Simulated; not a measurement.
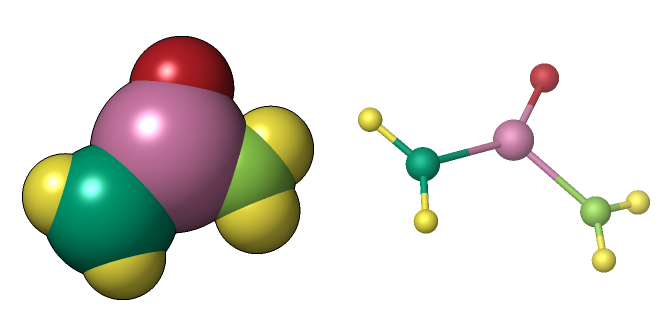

Both panels show the same species. Colours: boron teal, aluminium pink, oxygen green, fluorine red, hydrogen yellow.

The species has charge +1 and is a spin singlet. Computed geometry: PBE0-D4/def2-TZVP optimisation. No frequency run is at hand to confirm it as a minimum.

What does the picture show?

Formula AlBFH4O(+). SMILES: `[BH2][Al]([OH2+])[F]`. Among its groups: B–H bond. All atoms lie on one plane. Coordination: 1 B trigonal planar; 1 Al trigonal planar; 1 O trigonal planar.

Time and hardware: the PBE0-D4/def2-TZVP relaxation behind this (8 atoms in its input) needed 20 s (wall time) on 2 threads of Arm Neoverse V2. The host was shared, so the time is rough. The program was a development build.
